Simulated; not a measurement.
# Pt(111) slab, 5 layers: phonon inputs changed

Wanted: the effect of changed and faulty phonon settings on Pt(111) slab, 5 layers.

Calculated with an electronic-structure code; DFT PBE, scalar-relativistic, plane waves, PAW; PAW set soft_1.

## Step 1: Starting point

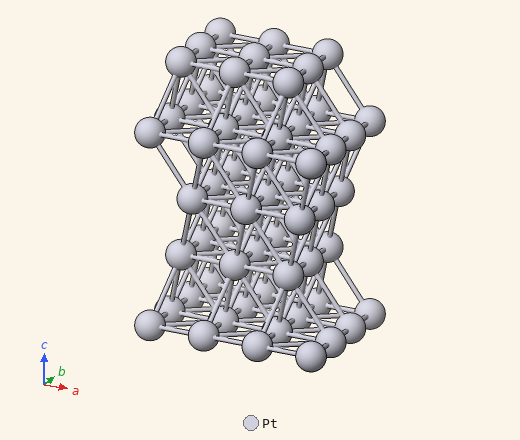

The starting structure, seen slightly off an axis (platinum light grey). 3×3×1 cells are drawn. Some periodic images of atoms are drawn too.

The cell holds 5 atoms: 5 Pt. Cell: a = 2.738 Å, b = 2.738 Å, c = 41.906 Å, α = 90.0°, β = 90.0°, γ = 120.0°. Vacuum lies along c.

## Step 2: Modes at Γ

The cell comes from relaxations at this level that are not shown. The zone centre comes first: it holds the modes that light can see, as far as symmetry allows. No field response is asked, since the mesh shows no gap.

Contents of input.yaml:

```yaml
crystal:
  lattice:
    - [2.7382988311, 0.0, 0.0]
    - [-1.3691494156, 2.3714363509, 0.0]
    - [0.0, 0.0, 41.9057426956]
  atoms:
    - { symbol: Pt, position: [0.0, 0.0, 0.1501112674] }
    - { symbol: Pt, position: [0.3333333333, 0.6666666667, 0.2069318321] }
    - { symbol: Pt, position: [0.6666666667, 0.3333333333, 0.2631244381] }
    - { symbol: Pt, position: [0.0, 0.0, 0.3193170441] }
    - { symbol: Pt, position: [0.3333333333, 0.6666666667, 0.3761376088] }
  periodic: [true, true, false]
kpoints:
  mp_grid: { grid: [18, 18, 1] }
hamiltonian:
  xc: pbe
  pseudopotentials: { kind: paw, paw: { folder: soft_1 } }
scf:
  occupations: { method: methfessel_paxton, width: 0.2 }
output:
  eigenvalues: true
phonons:
  method: dfpt
```

Run with:

```
> dft run input.yaml --threads 4 --pin off --max-ram 16384MiB --backend cpu --events-out ev --progress --plain --runs-dir out
```

Numbers of over 12 decimals in the logs are rounded to 6 here.

The log of the run:

```text
Warning: crystal.symmetry: narrowed to the stabiliser of the run's FFT grids — unitary ops 12 → 6. A phonons.method: dfpt run fills in the rows of the dynamical matrix that it does not solve by its symmetry operations, which is exact only for operations that map its FFT grids onto themselves: filled in by any other, the frequencies could depend on the order in which like atoms are typed, or, by more than the grids' own error, on where the crystal sits among the grids' points. Excluded: 6 operations. The run can therefore solve more perturbations, solve them on more k-points, or both, and cost more. [rest of the remark cut]
Engine: dft, aarch64-unknown-linux-gnu
Pseudopotentials: kind: paw
Pseudopotential: Pt, paw, valence charge 18, recommended cutoff 420 eV (normal), soft_1/Pt.paw
Functional definition: PBE
  parameter kappa = 0.804
  parameter beta = 0.066725
  exchange = pbe_x(kappa = kappa, mu = beta*pi^2/3)
  correlation = pbe_c(beta = beta)
Crystal: 5 atoms, lattice volume = 272.123 Å³
Basis set: ecut = 420 eV, 5355 PW (Γ), exchange–correlation on 40×40×576 points (8 copies of the dense FFT grid, shifted against one another)
Bands: 54, of which v1, the nominal top of the filled ones, is band 45 counted from 1 (44 counted from 0)
Symmetry: 12 space group operations
k-points: 91 of 324 (irreducible under 2 space group operations, time reversal used)
Non-local potential: Pt, projectors of the file, l = 0: 3, l = 1: 2, l = 2: 2, l = 3: 1
PAW form: soft (Blöchl's): semilocal exchange-correlation on the pseudo side does not see the compensation charge
PAW one-centre angular grid: Pt, 590 points (default); XC on 64 Gauss nodes
Initial density: superposition of atomic densities (neutral atoms: chi_scale 0, normalization atom)
Initial wavefunctions: pseudopotential atomic-orbital guess
Functional: x = pbe(κ = 0.804, μ = 0.219515), c = pbe(β = 0.066725)
SCF iter   1: F=—  HF=-62624.151055 eV  |F-HF|=—  |Δ(HF+E_count)|=         —  Δρ=4.88e-2  dr2=9.38e0  ethr=3.10e-3  ⟨swp⟩=16.5  Hψ=36642  notcnv=0
preconditioner: auto → LDOS  [metal: Δε(μ)=0.009 eV  Ē_g=7.361 eV  σ=0.200 eV  W_gap=0.04  n_scr=30 (ndim 8)  ℏωp=15.9 eV  f_vac=0.684  D(μ)=8.27/eV (n_scr^D=30)  β→1.0]
SCF iter   2: F=—  HF=-62623.796679 eV  |F-HF|=—  |Δ(HF+E_count)|=   3.54e-1  S|Δr|=    0.00e0  Δρ=4.01e-2  dr2=6.07e0  ethr=3.10e-3  ⟨swp⟩=3.6  Hψ=13668  notcnv=0  defer=212
SCF iter   3: F=—  HF=-62622.394043 eV  |F-HF|=—  |Δ(HF+E_count)|=    1.40e0  S|Δr|=    0.00e0  Δρ=7.56e-3  dr2=9.19e-1  ethr=3.10e-3  ⟨swp⟩=3.1  Hψ=12053  notcnv=0  defer=221
SCF iter   4: F=—  HF=-62622.397577 eV  |F-HF|=—  |Δ(HF+E_count)|=   3.53e-3  S|Δr|=    0.00e0  Δρ=4.47e-3  dr2=3.17e-1  ethr=1.02e-3  ⟨swp⟩=2.7  Hψ=9972  notcnv=0  defer=234
SCF iter   5: F=—  HF=-62622.367145 eV  |F-HF|=—  |Δ(HF+E_count)|=   3.04e-2  S|Δr|=    0.00e0  Δρ=2.33e-3  dr2=4.07e-2  ethr=3.52e-4  ⟨swp⟩=3.4  Hψ=9736  notcnv=0  defer=234
SCF iter   6: F=—  HF=-62622.364504 eV  |F-HF|=—  |Δ(HF+E_count)|=   2.64e-3  S|Δr|=    0.00e0  Δρ=5.42e-4  dr2=1.51e-3  ethr=4.53e-5  ⟨swp⟩=3.7  Hψ=9968  notcnv=0  defer=234
SCF iter   7: F=—  HF=-62622.364318 eV  |F-HF|=—  |Δ(HF+E_count)|=   1.86e-4  S|Δr|=    0.00e0  Δρ=2.71e-4  dr2=1.36e-4  ethr=1.68e-6  ⟨swp⟩=3.4  Hψ=11237  notcnv=0  defer=234
SCF iter   8: F=—  HF=-62622.364366 eV  |F-HF|=—  |Δ(HF+E_count)|=   4.78e-5  S|Δr|=    0.00e0  Δρ=1.30e-4  dr2=3.60e-5  ethr=1.51e-7  ⟨swp⟩=3.5  Hψ=11828  notcnv=0  defer=234
SCF iter   9: F=—  HF=-62622.364351 eV  |F-HF|=—  |Δ(HF+E_count)|=   1.44e-5  S|Δr|=    0.00e0  Δρ=5.21e-5  dr2=6.57e-6  ethr=4.00e-8  ⟨swp⟩=3.4  Hψ=10133  notcnv=0  defer=234
SCF iter  10: F=—  HF=-62622.364709 eV  |F-HF|=—  |Δ(HF+E_count)|=   3.58e-4  S|Δr|=    0.00e0  Δρ=1.11e-5  dr2=1.14e-6  ethr=7.30e-9  ⟨swp⟩=3.4  Hψ=11358  notcnv=0  defer=213
SCF iter  11: F=—  HF=-62622.364709 eV  |F-HF|=—  |Δ(HF+E_count)|=   1.58e-8  S|Δr|=    0.00e0  Δρ=6.05e-6  dr2=2.96e-7  ethr=1.27e-9  ⟨swp⟩=2.1  Hψ=7309  notcnv=0  defer=213
SCF iter  12: F=—  HF=-62622.364709 eV  |F-HF|=—  |Δ(HF+E_count)|=   8.79e-8  S|Δr|=    0.00e0  Δρ=2.81e-6  dr2=1.06e-7  ethr=3.29e-10  ⟨swp⟩=3.1  Hψ=8523  notcnv=0  defer=213
SCF iter  13: F=—  HF=-62622.364709 eV  |F-HF|=—  |Δ(HF+E_count)|=   1.11e-8  S|Δr|=    0.00e0  Δρ=1.21e-6  dr2=5.68e-9  ethr=1.18e-10  ⟨swp⟩=3.0  Hψ=8136  notcnv=0  defer=213
SCF iter  14: F=—  HF=-62622.364709 eV  |F-HF|=—  |Δ(HF+E_count)|=   1.60e-8  S|Δr|=    0.00e0  Δρ=4.03e-7  dr2=1.60e-9  ethr=6.32e-12  ⟨swp⟩=3.6  Hψ=11069  notcnv=0  defer=213
SCF iter  15: F=—  HF=-62622.364709 eV  |F-HF|=—  |Δ(HF+E_count)|=   3.73e-9  S|Δr|=    0.00e0  Δρ=1.94e-7  dr2=2.36e-10  ethr=1.78e-12  ⟨swp⟩=3.2  Hψ=9099  notcnv=0  defer=213
SCF iter  16: F=-62622.364709 eV  HF=-62622.364709 eV  |F-HF|=1.46e-11  |Δ(HF+E_count)|=  6.11e-10  S|Δr|=    0.00e0  Δρ=4.14e-8  dr2=9.79e-12  ethr=1.00e-12  ⟨swp⟩=26.4  Hψ=48023  notcnv=0
SCF 1 converged in 16 iterations: F = -62622.364709 eV  dr2 = 9.79e-12
  greatest PAW one-centre occupation: 1.000 electrons in one spin orbital (limit 2), on the Pt atom at site 2 (counted from 0), in its partial waves of l = 0
DFPT response loops at Γ: preconditioner auto → none (partly filled bands, converged f_vac=0.684); β = 0.50; Broyden in place of MSR1
SCF converged after 16 iterations
Stability not checked: this state was not tested for a lower state beside it, because cold or Methfessel-Paxton smearing, or corrected tetrahedra, fill the levels in a way that the test cannot read (fill_not_monotonic; see scf.lower_state_search)
Free energy (F): -62622.364709 eV
Harris-Foulkes:  -62622.364709 eV  (|F-HF|=1.46e-11)
Internal energy: -62622.349975 eV  (E = F + TS)
E sigma→0 (E₀):  -62622.361026 eV
Entropy (-TS):   -0.014734 eV (-2.947 meV/atom)
Fermi energy:    -5.780398 eV
--- Per-component energies (eV) ---
  E_band       = -3238.345333
  E_kinetic    = 2980.995470
  E_local      = -751043.949273  (includes V_loc(G=0)·N_el)
  E_nonlocal   = 1019.116901
  E_hartree    = 373373.295208
  E_xc         = -1159.248388
  E_vxc        = -1353.540644  (∫ρ·V_xc dr)
  E_paw        = -47419.124436  (= ΣΔE_a)
  E_vpaw       = -1587.565744  (= ΣTr[D̂ρ^β])
  E_aug_tail   = 0.005790  (compensation charges beyond the density's cutoff)
  E_ewald      = 359626.558751
  E_smearing   = -0.014734  (= −TS)
  E_closure    = 0.000000  (closes the sum)
  Σ components = -62622.364709   (vs F -62622.364709, Δ=0.00e0)
--- Band table (eV; the first three rows and the last of 91) ---
  k-point 0: bands = [... 41 lower, -6.9865, -6.9865, -6.5195, -6.5195, -6.0456, -5.9986, -5.9986, -5.7900, ... 5 higher]
  k-point 1: bands = [... 41 lower, -6.9927, -6.9793, -6.6586, -6.5263, -6.4819, -6.2368, -6.0025, -5.7875, ... 5 higher]
  k-point 2: bands = [... 41 lower, -7.2204, -7.1201, -7.0341, -6.7634, -6.5488, -6.0155, -5.9296, -5.7816, ... 5 higher]
  k-point 90: bands = [... 41 lower, -6.4257, -5.8419, -5.6568, -5.4174, -3.5257, -3.1810, -2.5598, -1.4418, ... 5 higher]
  ° read free of the cell's end (the report's vacuum.weakly_bound_levels)
--- Phonons (Γ-DFPT): 10 representative perturbations + reference, on 91 of 324 k-points (Σ response iterations 68) ---
  ASR residual: 1.648e-4 → 0.000e0 eV/Å²; symmetrization residual: 3.152e-4 eV/Å²
  The last average, over the group as it would stand without the narrowing to the FFT grids, took up to 2.119e-5 eV/Å² of the zone centre's force constants
  ASR residual per site (eV/Å²): 1.60e-4 1.32e-4 8.90e-5 1.16e-4 1.65e-4
  Γ frequencies (cm⁻¹): -5.98 -5.98 0.00 0.00 0.00 22.20 22.20 47.12 47.12 53.70 66.32 66.32 102.86 140.49 170.70
  non-analytic LO–TO correction: not included (Born effective charges unavailable; polar crystals: no LO–TO splitting at Γ)
```

It took 12 min on 4 threads of Arm Neoverse V1, shared host; peak memory 3.2 GiB; 46 min of CPU time.

Numbers from this step:

```
gap on the k-mesh                                       : 0 eV
sum-rule residual before enforcement                    : 1.65e-4 eV/Å²
point group                                             : -3m
area per atom                                           : 1.299 Å²
highest optical mode at the zone centre (no LO-TO term) : 170.7 cm⁻¹
lowest optical zone-centre mode                         : -5.98 cm⁻¹
```

Patterns of degenerate modes are one choice out of their space. Modes at Γ (negative means imaginary):

```
mode  frequency (cm⁻¹)  symmetry
   1              -6.0        Eg
   2              -6.0        Eg
   3               0.0  acoustic
   4               0.0  acoustic
   5               0.0  acoustic
   6              22.2        Eu
   7              22.2        Eu
   8              47.1        Eg
   9              47.1        Eg
  10              53.7       A1g
  11              66.3        Eu
  12              66.3        Eu
  13             102.9       A2u
  14             140.5       A1g
  15             170.7       A2u
```

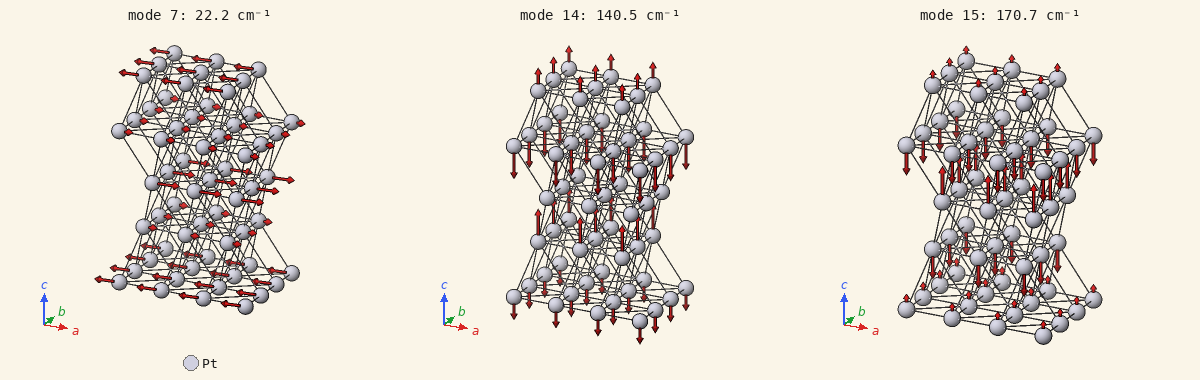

Displacement patterns of modes 7, 14 and 15 at Γ; arrows are exaggerated. 3×3×1 cells are drawn. Some periodic images of atoms are drawn too.

Before it was imposed, the acoustic sum rule was missed by 1.6e-4 eV/Å². Small misses are needed for a sound result but don't prove that mesh and cutoff are converged. The lowest optical mode is slightly imaginary, 6.0i cm⁻¹, too near zero to call.

## Step 3: Phonons on a q mesh

Stability and thermal properties need the whole zone. Linear response on a 2×2×1 q mesh gives force constants as far as a supercell of that size would.

input.yaml, as its differences from that of step 2:

```diff
@@ -23 +23,10 @@
   method: dfpt
+  qmesh: [2, 2, 1]
+  temperatures: { t_max: 1000, t_step: 50 }
+  qpath:
+    path:
+      - [0.0, 0.0, 0.0]
+      - [0.5, 0.0, 0.0]
+      - [0.33333333, 0.33333333, 0.0]
+      - [0.0, 0.0, 0.0]
+    npoints: 10
```

The log of the run:

```text
[...]
Crystal: 5 atoms, lattice volume = 272.123 Å³
Basis set: ecut = 420 eV, 5355 PW (Γ), exchange–correlation on 40×40×576 points (8 copies of the dense FFT grid, shifted against one another)
Bands: 54, of which v1, the nominal top of the filled ones, is band 45 counted from 1 (44 counted from 0)
Symmetry: 12 space group operations
k-points: 37 of 324 (irreducible under 6 space group operations, time reversal used)
[...]
SCF iter   1: F=—  HF=-62624.150199 eV  |F-HF|=—  |Δ(HF+E_count)|=         —  Δρ=4.88e-2  dr2=9.37e0  ethr=3.10e-3  ⟨swp⟩=16.3  Hψ=14807  notcnv=0
[...]
SCF iter  17: F=-62622.364709 eV  HF=-62622.364709 eV  |F-HF|=3.71e-10  |Δ(HF+E_count)|=  2.91e-11  S|Δr|=    0.00e0  Δρ=1.06e-8  dr2=3.26e-13  ethr=1.00e-12  ⟨swp⟩=9.1  Hψ=11438  notcnv=0
SCF 1 converged in 17 iterations: F = -62622.364709 eV  dr2 = 3.26e-13
[...]
phonons: the bands overlap, so this run is a metal and interpolates without the dipole-dipole term. If the crystal is really an insulator or semiconductor, its LO-TO splitting is missing
NSCF: frozen V_eff on 37 k-points
[...]
DFPT response loops at q = (0, 0, 0) (fractional): preconditioner auto → none (partly filled bands, converged f_vac=0.684); β = 0.50; Broyden in place of MSR1
[...]
SCF converged after 17 iterations
[...]
Free energy (F): -62622.364709 eV
[...]
Internal energy: -62622.349975 eV  (E = F + TS)
E sigma→0 (E₀):  -62622.361026 eV
Entropy (-TS):   -0.014734 eV (-2.947 meV/atom)
Fermi energy:    -5.780401 eV
[...]
--- Band table (eV; the first three rows and the last of 37) ---
  k-point 0: bands = [... 41 lower, -6.9865, -6.9865, -6.5195, -6.5195, -6.0456, -5.9986, -5.9986, -5.7900, ... 5 higher]
  k-point 1: bands = [... 41 lower, -6.9927, -6.9793, -6.6586, -6.5263, -6.4819, -6.2368, -6.0025, -5.7875, ... 5 higher]
  k-point 2: bands = [... 41 lower, -7.2204, -7.1201, -7.0341, -6.7634, -6.5489, -6.0155, -5.9296, -5.7816, ... 5 higher]
  k-point 36: bands = [... 41 lower, -6.3329, -6.1268, -6.0355, -6.0355, -0.7022, -0.7022, -0.6530, -0.0026, ... 5 higher]
  ° read free of the cell's end (the report's vacuum.weakly_bound_levels)
--- Phonons (Γ-DFPT): 10 representative perturbations + reference (Σ response iterations 60) ---
  ASR residual: 2.101e-4 → 0.000e0 eV/Å²; symmetrization residual: 3.478e-4 eV/Å²
[...]
ASR residual per site (eV/Å²): 1.46e-4 2.10e-4 7.86e-5 1.29e-4 8.39e-5
[...]
--- Phonons (arbitrary-q DFPT): 2 irreducible q on the 2×2×1 mesh ---
  q = [0.0000, 0.0000, 0.0000] (star 1, of the zone-centre solve; hermiticity 6.08e-5, symmetrization 3.05e-11, taken by the last average 1.56e-5): -5.98 -5.98 -0.00 -0.00 -0.00 22.20 22.20 47.13 47.13 53.70 66.32 66.32 102.86 140.49 170.70
  q = [0.0000, -0.5000, 0.0000] (star 3, 15 solved perturbations on 91 of 324 k-point pairs; hermiticity 6.76e-6, symmetrization 1.82e-6, taken by the last average 6.33e-6): 71.33 72.29 86.21 101.41 104.94 105.06 109.60 115.63 118.23 123.08 166.48 166.49 190.09 190.68 198.49
  sum rule: each row above includes the acoustic sum rule's correction from the zone centre's row sums; it moved no ω² by more than (0.54 cm⁻¹)²
  mesh force constants: q→R imaginary residual 1.08e-17; ASR residual 2.101e-4 → 0.000e0 eV/Å²; symmetrization residual 1.421e-14 eV/Å²
  interpolated dispersion: 31 rows × 15 modes
  density of states and harmonic sums: on the 26×26×1 q-mesh, interpolated from the force constants of a 2×2×1 supercell (no non-analytic term)
  largest difference from the sums on the solved wave vectors: F 2.05e-1 eV, S 3.08e-4 and C_V 1.02e-4 eV/K
  zero-point energy: 0.106408 eV/cell   skipped modes (ω ≤ 0): 10, of them read as no rigid motion or as one in doubt: 7 (5.621e-2 modes/cell left out, lowest -11.97 cm⁻¹)   left out of the sums: 4.04e-3 of the cell's modes: C_V's classical limit lies that fraction below 3 k_B per atom; for a crystal, a wire or a layer, F and S can be off by more, and a phonons.interpolated_qmesh denser along its periods is the remedy for the sampling
```

Elapsed: 21 min, on 4 threads; peak memory 3.1 GiB; 84 min of CPU time.

Numbers from this step:

```
sum-rule residual before enforcement                    : 2.10e-4 eV/Å²
lowest frequency on the path                            : -12.02 cm⁻¹
highest frequency on the path or at a solved wavevector : 198.5 cm⁻¹
lowest mode on the q mesh (acoustic modes at Γ apart)   : -5.98 cm⁻¹
```

Frequencies (cm⁻¹) solved at each irreducible wavevector; negative means imaginary. Frequencies by wavevector, by row:

```
q in reciprocal lattice units  star  mode 1  mode 2  mode 3  mode 4  mode 13  mode 14  mode 15
                        0 0 0     1      -6      -6       0       0    102.9    140.5    170.7
                     0 -0.5 0     3    71.3    72.3    86.2   101.4    190.1    190.7    198.5
```

Symmetry leaves 2 wavevectors to solve. The lowest mode among them, the acoustic zeros apart, lies at Γ and is slightly imaginary, 6.0i cm⁻¹, too near zero to call. Between them the interpolated path dips to 12i cm⁻¹.

## Step 4: Test: a key typed from memory

The change under test: a key typed from memory. Against the base run the input also has no q mesh and a cap on SCF iterations.

This step: DFT PBE, scalar-relativistic, plane waves, PAW.

input.yaml, as its differences from that of step 3:

```diff
@@ -19,2 +19,3 @@
   occupations: { method: methfessel_paxton, width: 0.2 }
+  max_iter: 70
 output:
@@ -23,10 +24,2 @@
   method: dfpt
-  qmesh: [2, 2, 1]
-  temperatures: { t_max: 1000, t_step: 50 }
-  qpath:
-    path:
-      - [0.0, 0.0, 0.0]
-      - [0.5, 0.0, 0.0]
-      - [0.33333333, 0.33333333, 0.0]
-      - [0.0, 0.0, 0.0]
-    npoints: 10
+  eigenvector: [2, 2, 2]
```

The log of the run:

```text
Error: YAML parse error: error: line 25 column 3: unknown field `eigenvector`, expected one of method, supercell, amplitude, qpath, qmesh, interpolated_qmesh, qpoints, eigenvectors, temperatures, dr2_threshold, exx_dynamical_matrix_threshold, symmetry_images, mixed_precision, dielectric, raman, dynamical_quadrupoles, non_analytic_term, field_mesh, carrier_screening, isolated, response_accuracy, lo_to_directions, rigi [...]
  --> <input>:25:3
   |
23 | phonons:
24 |   method: dfpt
25 |   eigenvector: [2, 2, 2]
   |   ^ unknown field `eigenvector`, expected one of method, supercell, amplitude, qpath, qmesh, interpolated_qmesh, qpoints, eigenvectors, temperatures, dr2_threshold, exx_dynamical_matrix_threshold, symmetry_images, mixed_precision, dielectric, raman, dynamical_quadrupoles, non_analytic_term, field_mesh, carrier_screening, isolated, response_accuracy, lo_to_directions, rigid_motions, displaced_sites, displacement_patterns, masses, electron_phonon_deformation_potentials, third_order, lattice_thermal_conductivity, electrical_resistivity, superconductivity, electron_phonon_force_constants, electron_occupations, carrier_mobility, self_consistent, thermal_expansion, commensurate_couplings
```

The job ended after 0.03 s (4 threads; peak memory 0.023 GiB).

The input was rejected at the start.

The program's message: “Error: YAML parse error: error: line 25 column 3: unknown field `eigenvector`, expected one of method, supercell, amplitude, qpath, qmesh, interpolated_qmesh, qpoints, eigenvectors, temperatures, dr2_ …”

A key was misspelt on purpose.

(Continued in part 2 of 2.)

[Logs are printed without paths, hosts, clocks, repeated set-up lines and the standing remarks that a program may print on its own settings, such as how far it seeks lower states.]

[Hosts, paths, dates, database ids (printed as entryN), source tags and the programs' standing remarks are cut or masked in the printed files.]
